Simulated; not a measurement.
## Molecular dynamics of SnH5ClO (part 1 of 4)

The run: molecular dynamics of SnH5ClO. Method and program: RHF/def2-SVP.

It belongs to a series of runs on one base structure; here: dynamics from the highest image of the converged band. Figures and captions count atoms from 1; the log counts them from 0 in places.

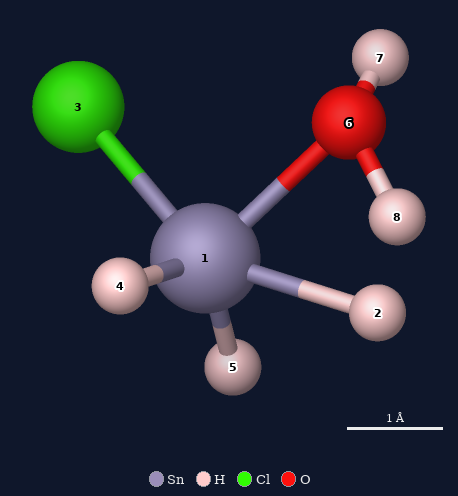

Fig. 1: The structure as given in the input (ball-and-stick view, seen at a tilt; atoms are numbered from 1 in the order of the input). Sticks mark near contacts. Bond lengths as drawn: Cl–Sn 2.39 Å, H–O 0.95 to 1.18 Å, H–Sn 1.69 to 2.12 Å and O–Sn 2.10 Å.

## The input
```yaml
crystal:
  periodic: [false, false, false]
  atoms:
    - { symbol: Sn, position_ang: [0.148622, 0.207464, -0.110466] }
    - { symbol: H, position_ang: [-0.616689, 0.605615, 1.822184] }
    - { symbol: Cl, position_ang: [1.950867, 0.172469, -1.684681] }
    - { symbol: H, position_ang: [-0.990895, 1.207907, -0.849339] }
    - { symbol: H, position_ang: [-0.067284, -1.443637, 0.176777] }
    - { symbol: O, position_ang: [1.330049, 1.246121, 1.286479] }
    - { symbol: H, position_ang: [2.251798, 1.161033, 1.501734] }
    - { symbol: H, position_ang: [0.36263, 0.990829, 1.91541] }
basis:
  gaussian: { orbitals: def2-SVP }
hamiltonian:
  xc: hf
md:
  timestep: 0.5
  n_steps: 200
  ensemble: nve
  temperature: 100.0
  initial_velocities: maxwell_boltzmann
  seed: 10039
```

Run as:
```bash
dft run input.yaml --threads 1 --pin off --max-ram 2048MiB --backend cpu --events-out ev --progress --plain --runs-dir out
```

## The program's output
```
Engine: dft, x86_64-unknown-linux-gnu
Functional definition: HF
  exchange = exact_x
  correlation = 0
952 factors; integrals over basis functions are off by at most 3.3e-4 eV
mean field evaluation 1: about -20415.8168 eV, gradient 3.2e1 eV
mean field evaluation 2: about -20415.8222 eV, gradient 3.2e1 eV
mean field evaluation 4: about -20418.1383 eV, gradient 2.5e0 eV
mean field evaluation 8: about -20418.1597 eV, gradient 6.2e-5 eV
mean field -20418.15971727 eV, -750.3535296841 hartree, gradient 9.1e-6 eV, S^2 0.000000; 0 other end points of the search recorded, 0 dependent functions left out
the calculation of the forces begins
reference -20418.15971727 eV, -750.3535296841 hartree; 26, 26 occupied and 57, 57 virtual orbitals, 952 factors
md step     0: t =     0.00 fs  T =   100.0 K  F+E_penalty+E_count = -20418.15971727 eV  E_kin = 0.077556 eV  conserved = -20418.08216127 eV  (27 SCF iters)
these checks for a lower state are left out or cut short: starts, cluster_reference, orbital_swaps, neighbouring_geometries, increment
952 factors; integrals over basis functions are off by at most 3.3e-4 eV
mean field evaluation 16: about -20418.1582 eV, gradient 1.6e-4 eV
mean field -20418.15822023 eV, -750.3534746688 hartree, gradient 6.2e-6 eV, S^2 0.000000; 0 other end points of the search recorded, 0 dependent functions left out
the calculation of the forces begins
reference -20418.15822023 eV, -750.3534746688 hartree; 26, 26 occupied and 57, 57 virtual orbitals, 952 factors
md step     1: t =     0.50 fs  T =    98.1 K  F+E_penalty+E_count = -20418.15822023 eV  E_kin = 0.076074 eV  conserved = -20418.08214604 eV  (27 SCF iters)
[... from here on the SCF iterations and repeated set-up lines of each step are left out, up to the last step ...]
md step     2: t =     1.00 fs  T =    92.6 K  F+E_penalty+E_count = -20418.15393373 eV  E_kin = 0.071828 eV  conserved = -20418.08210614 eV  (27 SCF iters)
md step     3: t =     1.50 fs  T =    84.4 K  F+E_penalty+E_count = -20418.14748388 eV  E_kin = 0.065437 eV  conserved = -20418.08204726 eV  (27 SCF iters)
md step     4: t =     2.00 fs  T =    74.6 K  F+E_penalty+E_count = -20418.13979816 eV  E_kin = 0.057821 eV  conserved = -20418.08197691 eV  (27 SCF iters)
md step     5: t =     2.50 fs  T =    64.6 K  F+E_penalty+E_count = -20418.13198754 eV  E_kin = 0.050085 eV  conserved = -20418.08190243 eV  (28 SCF iters)
md step     6: t =     3.00 fs  T =    56.0 K  F+E_penalty+E_count = -20418.12523068 eV  E_kin = 0.043401 eV  conserved = -20418.08182962 eV  (27 SCF iters)
md step     7: t =     3.50 fs  T =    50.2 K  F+E_penalty+E_count = -20418.12068199 eV  E_kin = 0.038920 eV  conserved = -20418.08176228 eV  (26 SCF iters)
md step     8: t =     4.00 fs  T =    48.6 K  F+E_penalty+E_count = -20418.11941175 eV  E_kin = 0.037709 eV  conserved = -20418.08170250 eV  (27 SCF iters)
md step     9: t =     4.50 fs  T =    52.5 K  F+E_penalty+E_count = -20418.12237379 eV  E_kin = 0.040722 eV  conserved = -20418.08165175 eV  (26 SCF iters)
md step    10: t =     5.00 fs  T =    62.9 K  F+E_penalty+E_count = -20418.13038611 eV  E_kin = 0.048774 eV  conserved = -20418.08161234 eV  (27 SCF iters)
md step    11: t =     5.50 fs  T =    80.6 K  F+E_penalty+E_count = -20418.14410421 eV  E_kin = 0.062515 eV  conserved = -20418.08158937 eV  (27 SCF iters)
md step    12: t =     6.00 fs  T =   106.2 K  F+E_penalty+E_count = -20418.16395911 eV  E_kin = 0.082365 eV  conserved = -20418.08159397 eV  (28 SCF iters)
md step    13: t =     6.50 fs  T =   139.7 K  F+E_penalty+E_count = -20418.19001712 eV  E_kin = 0.108369 eV  conserved = -20418.08164833 eV  (26 SCF iters)
md step    14: t =     7.00 fs  T =   180.4 K  F+E_penalty+E_count = -20418.22169572 eV  E_kin = 0.139905 eV  conserved = -20418.08179046 eV  (26 SCF iters)
md step    15: t =     7.50 fs  T =   225.9 K  F+E_penalty+E_count = -20418.25727909 eV  E_kin = 0.175208 eV  conserved = -20418.08207135 eV  (26 SCF iters)
md step    16: t =     8.00 fs  T =   271.8 K  F+E_penalty+E_count = -20418.29330698 eV  E_kin = 0.210782 eV  conserved = -20418.08252492 eV  (26 SCF iters)
md step    17: t =     8.50 fs  T =   311.0 K  F+E_penalty+E_count = -20418.32431475 eV  E_kin = 0.241228 eV  conserved = -20418.08308663 eV  (26 SCF iters)
md step    18: t =     9.00 fs  T =   336.0 K  F+E_penalty+E_count = -20418.34409211 eV  E_kin = 0.260611 eV  conserved = -20418.08348084 eV  (26 SCF iters)
md step    19: t =     9.50 fs  T =   343.8 K  F+E_penalty+E_count = -20418.34988844 eV  E_kin = 0.266658 eV  conserved = -20418.08323035 eV  (25 SCF iters)
md step    20: t =    10.00 fs  T =   344.1 K  F+E_penalty+E_count = -20418.34890054 eV  E_kin = 0.266832 eV  conserved = -20418.08206820 eV  (28 SCF iters)
md step    21: t =    10.50 fs  T =   361.3 K  F+E_penalty+E_count = -20418.36080799 eV  E_kin = 0.280177 eV  conserved = -20418.08063061 eV  (25 SCF iters)
md step    22: t =    11.00 fs  T =   421.7 K  F+E_penalty+E_count = -20418.40741847 eV  E_kin = 0.327085 eV  conserved = -20418.08033381 eV  (26 SCF iters)
md step    23: t =    11.50 fs  T =   529.8 K  F+E_penalty+E_count = -20418.49269238 eV  E_kin = 0.410877 eV  conserved = -20418.08181556 eV  (26 SCF iters)
md step    24: t =    12.00 fs  T =   658.3 K  F+E_penalty+E_count = -20418.59451179 eV  E_kin = 0.510538 eV  conserved = -20418.08397400 eV  (25 SCF iters)
md step    25: t =    12.50 fs  T =   767.4 K  F+E_penalty+E_count = -20418.68042180 eV  E_kin = 0.595166 eV  conserved = -20418.08525630 eV  (25 SCF iters)
md step    26: t =    13.00 fs  T =   831.7 K  F+E_penalty+E_count = -20418.73017334 eV  E_kin = 0.645015 eV  conserved = -20418.08515867 eV  (25 SCF iters)
md step    27: t =    13.50 fs  T =   850.9 K  F+E_penalty+E_count = -20418.74411590 eV  E_kin = 0.659956 eV  conserved = -20418.08415963 eV  (25 SCF iters)
md step    28: t =    14.00 fs  T =   843.3 K  F+E_penalty+E_count = -20418.73698702 eV  E_kin = 0.654041 eV  conserved = -20418.08294631 eV  (25 SCF iters)
md step    29: t =    14.50 fs  T =   832.5 K  F+E_penalty+E_count = -20418.72765603 eV  E_kin = 0.645670 eV  conserved = -20418.08198555 eV  (26 SCF iters)
md step    30: t =    15.00 fs  T =   838.2 K  F+E_penalty+E_count = -20418.73157919 eV  E_kin = 0.650075 eV  conserved = -20418.08150380 eV  (26 SCF iters)
md step    31: t =    15.50 fs  T =   870.6 K  F+E_penalty+E_count = -20418.75682880 eV  E_kin = 0.675233 eV  conserved = -20418.08159542 eV  (27 SCF iters)
md step    32: t =    16.00 fs  T =   928.4 K  F+E_penalty+E_count = -20418.80234960 eV  E_kin = 0.720060 eV  conserved = -20418.08228916 eV  (26 SCF iters)
md step    33: t =    16.50 fs  T =   998.0 K  F+E_penalty+E_count = -20418.85755432 eV  E_kin = 0.774039 eV  conserved = -20418.08351543 eV  (26 SCF iters)
md step    34: t =    17.00 fs  T =  1055.8 K  F+E_penalty+E_count = -20418.90383219 eV  E_kin = 0.818874 eV  conserved = -20418.08495840 eV  (25 SCF iters)
md step    35: t =    17.50 fs  T =  1075.7 K  F+E_penalty+E_count = -20418.92013336 eV  E_kin = 0.834258 eV  conserved = -20418.08587554 eV  (26 SCF iters)
md step    36: t =    18.00 fs  T =  1043.8 K  F+E_penalty+E_count = -20418.89479466 eV  E_kin = 0.809556 eV  conserved = -20418.08523882 eV  (26 SCF iters)
md step    37: t =    18.50 fs  T =   976.8 K  F+E_penalty+E_count = -20418.84030457 eV  E_kin = 0.757580 eV  conserved = -20418.08272420 eV  (25 SCF iters)
md step    38: t =    19.00 fs  T =   923.2 K  F+E_penalty+E_count = -20418.79594626 eV  E_kin = 0.715961 eV  conserved = -20418.07998561 eV  (26 SCF iters)
md step    39: t =    19.50 fs  T =   931.8 K  F+E_penalty+E_count = -20418.80229672 eV  E_kin = 0.722637 eV  conserved = -20418.07966012 eV  (27 SCF iters)
md step    40: t =    20.00 fs  T =  1008.4 K  F+E_penalty+E_count = -20418.86409963 eV  E_kin = 0.782051 eV  conserved = -20418.08204869 eV  (26 SCF iters)
md step    41: t =    20.50 fs  T =  1110.6 K  F+E_penalty+E_count = -20418.94606592 eV  E_kin = 0.861354 eV  conserved = -20418.08471227 eV  (26 SCF iters)
md step    42: t =    21.00 fs  T =  1187.8 K  F+E_penalty+E_count = -20419.00691566 eV  E_kin = 0.921217 eV  conserved = -20418.08569904 eV  (27 SCF iters)
md step    43: t =    21.50 fs  T =  1216.9 K  F+E_penalty+E_count = -20419.02886046 eV  E_kin = 0.943798 eV  conserved = -20418.08506218 eV  (26 SCF iters)
md step    44: t =    22.00 fs  T =  1206.1 K  F+E_penalty+E_count = -20419.01915024 eV  E_kin = 0.935385 eV  conserved = -20418.08376544 eV  (26 SCF iters)
md step    45: t =    22.50 fs  T =  1178.6 K  F+E_penalty+E_count = -20418.99662029 eV  E_kin = 0.914045 eV  conserved = -20418.08257508 eV  (27 SCF iters)
md step    46: t =    23.00 fs  T =  1157.6 K  F+E_penalty+E_count = -20418.97960487 eV  E_kin = 0.897767 eV  conserved = -20418.08183769 eV  (27 SCF iters)
md step    47: t =    23.50 fs  T =  1158.0 K  F+E_penalty+E_count = -20418.97977417 eV  E_kin = 0.898113 eV  conserved = -20418.08166151 eV  (27 SCF iters)
md step    48: t =    24.00 fs  T =  1183.4 K  F+E_penalty+E_count = -20418.99987962 eV  E_kin = 0.917798 eV  conserved = -20418.08208147 eV  (27 SCF iters)
md step    49: t =    24.50 fs  T =  1224.9 K  F+E_penalty+E_count = -20419.03310131 eV  E_kin = 0.950018 eV  conserved = -20418.08308334 eV  (26 SCF iters)
md step    50: t =    25.00 fs  T =  1262.6 K  F+E_penalty+E_count = -20419.06366548 eV  E_kin = 0.979194 eV  conserved = -20418.08447135 eV  (26 SCF iters)
md step    51: t =    25.50 fs  T =  1270.0 K  F+E_penalty+E_count = -20419.07063637 eV  E_kin = 0.984987 eV  conserved = -20418.08564975 eV  (26 SCF iters)
md step    52: t =    26.00 fs  T =  1227.8 K  F+E_penalty+E_count = -20419.03779825 eV  E_kin = 0.952211 eV  conserved = -20418.08558744 eV  (26 SCF iters)
md step    53: t =    26.50 fs  T =  1141.6 K  F+E_penalty+E_count = -20418.96893030 eV  E_kin = 0.885353 eV  conserved = -20418.08357773 eV  (33 SCF iters)
md step    54: t =    27.00 fs  T =  1051.5 K  F+E_penalty+E_count = -20418.89624477 eV  E_kin = 0.815535 eV  conserved = -20418.08070927 eV  (34 SCF iters)
md step    55: t =    27.50 fs  T =  1009.3 K  F+E_penalty+E_count = -20418.86243619 eV  E_kin = 0.782747 eV  conserved = -20418.07968950 eV  (34 SCF iters)
md step    56: t =    28.00 fs  T =  1032.4 K  F+E_penalty+E_count = -20418.88224352 eV  E_kin = 0.800683 eV  conserved = -20418.08156039 eV  (33 SCF iters)
md step    57: t =    28.50 fs  T =  1088.4 K  F+E_penalty+E_count = -20418.92831142 eV  E_kin = 0.844149 eV  conserved = -20418.08416212 eV  (32 SCF iters)
md step    58: t =    29.00 fs  T =  1129.4 K  F+E_penalty+E_count = -20418.96108867 eV  E_kin = 0.875900 eV  conserved = -20418.08518903 eV  (32 SCF iters)
md step    59: t =    29.50 fs  T =  1132.3 K  F+E_penalty+E_count = -20418.96267480 eV  E_kin = 0.878190 eV  conserved = -20418.08448528 eV  (33 SCF iters)
md step    60: t =    30.00 fs  T =  1106.8 K  F+E_penalty+E_count = -20418.94146218 eV  E_kin = 0.858358 eV  conserved = -20418.08310397 eV  (32 SCF iters)
md step    61: t =    30.50 fs  T =  1077.7 K  F+E_penalty+E_count = -20418.91772600 eV  E_kin = 0.835822 eV  conserved = -20418.08190450 eV  (54 SCF iters)
md step    62: t =    31.00 fs  T =  1068.9 K  F+E_penalty+E_count = -20418.91023297 eV  E_kin = 0.829019 eV  conserved = -20418.08121375 eV  (34 SCF iters)
md step    63: t =    31.50 fs  T =  1094.9 K  F+E_penalty+E_count = -20418.93027809 eV  E_kin = 0.849199 eV  conserved = -20418.08107880 eV  (26 SCF iters)
md step    64: t =    32.00 fs  T =  1158.9 K  F+E_penalty+E_count = -20418.98027300 eV  E_kin = 0.898766 eV  conserved = -20418.08150687 eV  (26 SCF iters)
md step    65: t =    32.50 fs  T =  1251.9 K  F+E_penalty+E_count = -20419.05346355 eV  E_kin = 0.970957 eV  conserved = -20418.08250658 eV  (26 SCF iters)
md step    66: t =    33.00 fs  T =  1354.0 K  F+E_penalty+E_count = -20419.13407916 eV  E_kin = 1.050118 eV  conserved = -20418.08396089 eV  (26 SCF iters)
md step    67: t =    33.50 fs  T =  1436.8 K  F+E_penalty+E_count = -20419.19974690 eV  E_kin = 1.114327 eV  conserved = -20418.08542030 eV  (26 SCF iters)
md step    68: t =    34.00 fs  T =  1473.9 K  F+E_penalty+E_count = -20419.22908975 eV  E_kin = 1.143087 eV  conserved = -20418.08600299 eV  (26 SCF iters)
md step    69: t =    34.50 fs  T =  1457.3 K  F+E_penalty+E_count = -20419.21510802 eV  E_kin = 1.130227 eV  conserved = -20418.08488055 eV  (27 SCF iters)
md step    70: t =    35.00 fs  T =  1410.4 K  F+E_penalty+E_count = -20419.17630207 eV  E_kin = 1.093843 eV  conserved = -20418.08245923 eV  (27 SCF iters)
md step    71: t =    35.50 fs  T =  1377.5 K  F+E_penalty+E_count = -20419.14909570 eV  E_kin = 1.068329 eV  conserved = -20418.08076644 eV  (26 SCF iters)
md step    72: t =    36.00 fs  T =  1388.9 K  F+E_penalty+E_count = -20419.15848419 eV  E_kin = 1.077163 eV  conserved = -20418.08132128 eV  (26 SCF iters)
md step    73: t =    36.50 fs  T =  1436.0 K  F+E_penalty+E_count = -20419.19682462 eV  E_kin = 1.113698 eV  conserved = -20418.08312643 eV  (26 SCF iters)
md step    74: t =    37.00 fs  T =  1486.6 K  F+E_penalty+E_count = -20419.23717448 eV  E_kin = 1.152933 eV  conserved = -20418.08424137 eV  (25 SCF iters)
md step    75: t =    37.50 fs  T =  1517.5 K  F+E_penalty+E_count = -20419.26099119 eV  E_kin = 1.176916 eV  conserved = -20418.08407506 eV  (25 SCF iters)
md step    76: t =    38.00 fs  T =  1528.3 K  F+E_penalty+E_count = -20419.26849915 eV  E_kin = 1.185261 eV  conserved = -20418.08323798 eV  (25 SCF iters)
md step    77: t =    38.50 fs  T =  1532.8 K  F+E_penalty+E_count = -20419.27117570 eV  E_kin = 1.188774 eV  conserved = -20418.08240218 eV  (26 SCF iters)
md step    78: t =    39.00 fs  T =  1547.1 K  F+E_penalty+E_count = -20419.28170672 eV  E_kin = 1.199844 eV  conserved = -20418.08186265 eV  (26 SCF iters)
md step    79: t =    39.50 fs  T =  1582.2 K  F+E_penalty+E_count = -20419.30877818 eV  E_kin = 1.227086 eV  conserved = -20418.08169198 eV  (26 SCF iters)
md step    80: t =    40.00 fs  T =  1641.9 K  F+E_penalty+E_count = -20419.35530975 eV  E_kin = 1.273363 eV  conserved = -20418.08194660 eV  (26 SCF iters)
md step    81: t =    40.50 fs  T =  1720.9 K  F+E_penalty+E_count = -20419.41737776 eV  E_kin = 1.334688 eV  conserved = -20418.08268971 eV  (26 SCF iters)
md step    82: t =    41.00 fs  T =  1804.5 K  F+E_penalty+E_count = -20419.48336717 eV  E_kin = 1.399476 eV  conserved = -20418.08389086 eV  (26 SCF iters)
md step    83: t =    41.50 fs  T =  1869.4 K  F+E_penalty+E_count = -20419.53505855 eV  E_kin = 1.449855 eV  conserved = -20418.08520360 eV  (26 SCF iters)
md step    84: t =    42.00 fs  T =  1892.6 K  F+E_penalty+E_count = -20419.55366679 eV  E_kin = 1.467834 eV  conserved = -20418.08583293 eV  (26 SCF iters)
md step    85: t =    42.50 fs  T =  1866.0 K  F+E_penalty+E_count = -20419.53209113 eV  E_kin = 1.447188 eV  conserved = -20418.08490354 eV  (26 SCF iters)
md step    86: t =    43.00 fs  T =  1810.5 K  F+E_penalty+E_count = -20419.48677287 eV  E_kin = 1.404148 eV  conserved = -20418.08262488 eV  (26 SCF iters)
md step    87: t =    43.50 fs  T =  1768.5 K  F+E_penalty+E_count = -20419.45254797 eV  E_kin = 1.371583 eV  conserved = -20418.08096488 eV  (26 SCF iters)
md step    88: t =    44.00 fs  T =  1769.0 K  F+E_penalty+E_count = -20419.45367326 eV  E_kin = 1.372002 eV  conserved = -20418.08167163 eV  (26 SCF iters)
md step    89: t =    44.50 fs  T =  1799.9 K  F+E_penalty+E_count = -20419.47971169 eV  E_kin = 1.395933 eV  conserved = -20418.08377902 eV  (26 SCF iters)
md step    90: t =    45.00 fs  T =  1823.1 K  F+E_penalty+E_count = -20419.49895171 eV  E_kin = 1.413960 eV  conserved = -20418.08499204 eV  (26 SCF iters)
md step    91: t =    45.50 fs  T =  1813.6 K  F+E_penalty+E_count = -20419.49110254 eV  E_kin = 1.406557 eV  conserved = -20418.08454508 eV  (26 SCF iters)
md step    92: t =    46.00 fs  T =  1775.4 K  F+E_penalty+E_count = -20419.46018542 eV  E_kin = 1.376909 eV  conserved = -20418.08327633 eV  (26 SCF iters)
md step    93: t =    46.50 fs  T =  1730.0 K  F+E_penalty+E_count = -20419.42389006 eV  E_kin = 1.341754 eV  conserved = -20418.08213561 eV  (26 SCF iters)
md step    94: t =    47.00 fs  T =  1699.3 K  F+E_penalty+E_count = -20419.39941806 eV  E_kin = 1.317938 eV  conserved = -20418.08147971 eV  (26 SCF iters)
md step    95: t =    47.50 fs  T =  1696.6 K  F+E_penalty+E_count = -20419.39712946 eV  E_kin = 1.315835 eV  conserved = -20418.08129417 eV  (26 SCF iters)
md step    96: t =    48.00 fs  T =  1725.7 K  F+E_penalty+E_count = -20419.41995120 eV  E_kin = 1.338399 eV  conserved = -20418.08155198 eV  (26 SCF iters)
md step    97: t =    48.50 fs  T =  1781.1 K  F+E_penalty+E_count = -20419.46361417 eV  E_kin = 1.381323 eV  conserved = -20418.08229110 eV  (27 SCF iters)
md step    98: t =    49.00 fs  T =  1847.6 K  F+E_penalty+E_count = -20419.51640865 eV  E_kin = 1.432954 eV  conserved = -20418.08345507 eV  (26 SCF iters)
md step    99: t =    49.50 fs  T =  1903.2 K  F+E_penalty+E_count = -20419.56067582 eV  E_kin = 1.476016 eV  conserved = -20418.08465986 eV  (27 SCF iters)
md step   100: t =    50.00 fs  T =  1926.4 K  F+E_penalty+E_count = -20419.57921700 eV  E_kin = 1.494067 eV  conserved = -20418.08514975 eV  (28 SCF iters)
md step   101: t =    50.50 fs  T =  1911.4 K  F+E_penalty+E_count = -20419.56670191 eV  E_kin = 1.482428 eV  conserved = -20418.08427388 eV  (27 SCF iters)
md step   102: t =    51.00 fs  T =  1876.8 K  F+E_penalty+E_count = -20419.53807300 eV  E_kin = 1.455546 eV  conserved = -20418.08252678 eV  (26 SCF iters)
md step   103: t =    51.50 fs  T =  1854.5 K  F+E_penalty+E_count = -20419.51988632 eV  E_kin = 1.438244 eV  conserved = -20418.08164200 eV  (27 SCF iters)
md step   104: t =    52.00 fs  T =  1860.4 K  F+E_penalty+E_count = -20419.52541924 eV  E_kin = 1.442859 eV  conserved = -20418.08255985 eV  (27 SCF iters)
md step   105: t =    52.50 fs  T =  1879.6 K  F+E_penalty+E_count = -20419.54178689 eV  E_kin = 1.457758 eV  conserved = -20418.08402926 eV  (27 SCF iters)
md step   106: t =    53.00 fs  T =  1885.9 K  F+E_penalty+E_count = -20419.54709937 eV  E_kin = 1.462663 eV  conserved = -20418.08443619 eV  (27 SCF iters)
```

Cost: a run of the calculation behind this (8 atoms in its input) took 4.8 min of wall time on one thread of Arm Neoverse V2, with a peak memory of 0.16 GiB. The host was shared, so the time is rough. The program was a development build.
